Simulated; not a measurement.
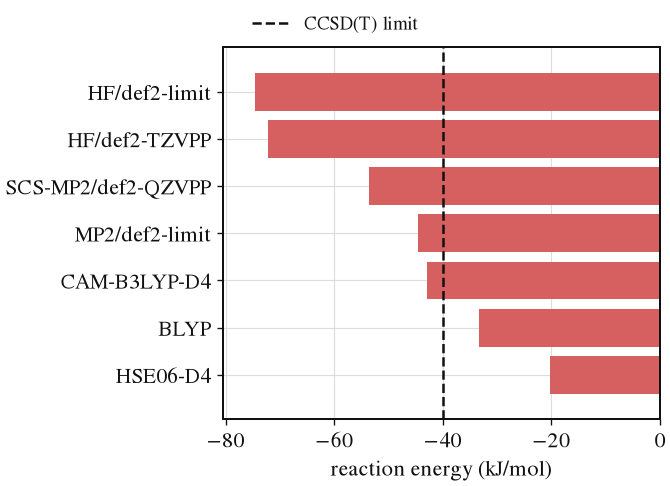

Electronic reaction energy of GaSiNH₆S (N[SiH](S)[GaH2]) + CH₄BNS (NB1CS1) → CH₅BGaNS ([GaH2][NH]B1CS1) + SiNH₅S (N[SiH2]S) (SMILES in brackets) at several levels (functionals in def2-TZVPP unless a basis is named), isolated molecules at PBE0-D4 triple-zeta geometries, minima by their frequencies, no zero-point or thermal terms. The line is frozen-core CCSD(T) at the basis limit (MP2 extrapolated from triple and quadruple zeta, plus CCSD(T) less MP2 in a smaller set). No dispersion term is added to BLYP. The distance of SCS-MP2/def2-QZVPP to the limit includes basis error.

> What do zero-point energy and temperature add?

Zero-point change −8.1 kJ/mol; at 298.15 K and 1 bar the CCSD(T) limit plus thermal terms gives an enthalpy of reaction of −47.7 and a free energy of −50.5 kJ/mol (harmonic PBE0-D4 modes, ideal gas).

> Which level comes closest to the line (CCSD(T) limit), and which misses most?

Closest CAM-B3LYP-D4 (−42.9 kJ/mol), against −39.9 kJ/mol; farthest HF/def2-limit (−74.6 kJ/mol).

Note: no scalar relativity up to krypton; outer-core shells are correlated without core-valence functions, which makes the correlated values less sure; one conformer of each flexible molecule.
